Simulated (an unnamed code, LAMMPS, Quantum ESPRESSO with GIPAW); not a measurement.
# Si7Zn5O19: which units give the 29Si lines?

The model is a silicate glass of 31 atoms, Si7Zn5O19, relaxed by DFT. Its 29Si parameters were calculated by GIPAW (PBE, shifts against TMS).

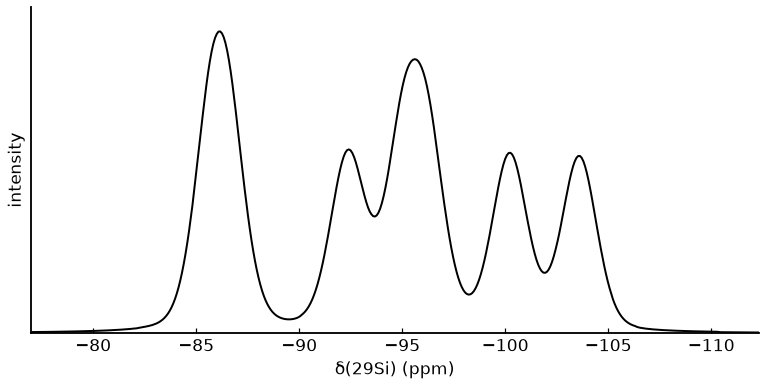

Simulated spectrum: 29Si MAS at 30 kHz, 11.7 T (99.0 MHz), lines broadened by 2 ppm; rigid lattice, with dipolar and J couplings left out. Well-separated maxima, weaker and overlapping ones left out (ppm: height): -86.2: 1.00, -92.4: 0.61, -95.6: 0.91, -100.2: 0.60, -103.6: 0.59.

```csv
line,δ_iso (ppm),span on the shift scale (ppm)
1,-85.7,40.6
2,-86.6,64.1
3,-92.4,57.9
4,-95.0,34.3
5,-96.2,55.5
6,-100.2,28.2
7,-103.6,32.7
```

Q: Sort the Si atoms by their surroundings.

In the model: Q2: lines 1, 2, 3, 5; Q3: lines 4, 6; Q4: line 7. Some classes lie closer than the error of the calculation, or overlap, so these parameters alone don't settle every line.

```csv
atom,surroundings,further,mean bond (Å),bridge angle (°),δ_iso (ppm)
Si3,Q2,next 2 Si,1.638,139,-85.7
Si5,Q2,next 2 Si,1.651,133,-86.6
Si7,Q2,next 2 Si,1.644,151,-92.4
Si6,Q3,next 3 Si,1.636,139,-95.0
Si2,Q2,next 2 Si,1.642,148,-96.2
Si4,Q3,next 3 Si,1.635,150,-100.2
Si1,Q4,next 4 Si,1.634,141,-103.6
```

The mean 29Si shift falls with the number of bridging anions, by 6 to 7 ppm per bridge from Q2 to Q4, the order on which Qn assignments rest, though with so few atoms angles weigh in as well. A cell this small, quenched at 50 K/ps, samples local units but gives no reliable shares of them. The k mesh (2×2×2, shifted) is coarse and was not converged for this cell. The reference line of 29Si has a scatter of 1.4 ppm.

Wall times in the study that this comes from, which may hold more runs than are used here (PBE, Zn5Si7O19, 31 atoms, k-mesh 2×2×2, cutoff 50 Ry), all on 4 MPI ranks of Arm Neoverse V1, shared host:

| program | run | wall time |
| --- | --- | --- |
| Quantum ESPRESSO's pw.x | SCF | 4.6 min |
| Quantum ESPRESSO's gipaw.x | NMR shieldings | 57 min |

Each time is that of one step. Some steps read the files of earlier runs, which need not all be listed here.

[Logs are printed without paths, hosts, clocks, repeated set-up lines and the standing remarks that a program may print on its own settings, such as how far it seeks lower states.]

[Hosts, paths, dates, database ids (printed as entryN), source tags and the programs' standing remarks are cut or masked in the printed files.]

[Where a shifted k mesh is named, it is that of the shielding runs; field gradients and relaxations by the unnamed code can have run on the unshifted mesh.]

[This study's Quantum ESPRESSO runs used a patched development version (8.0dev).]
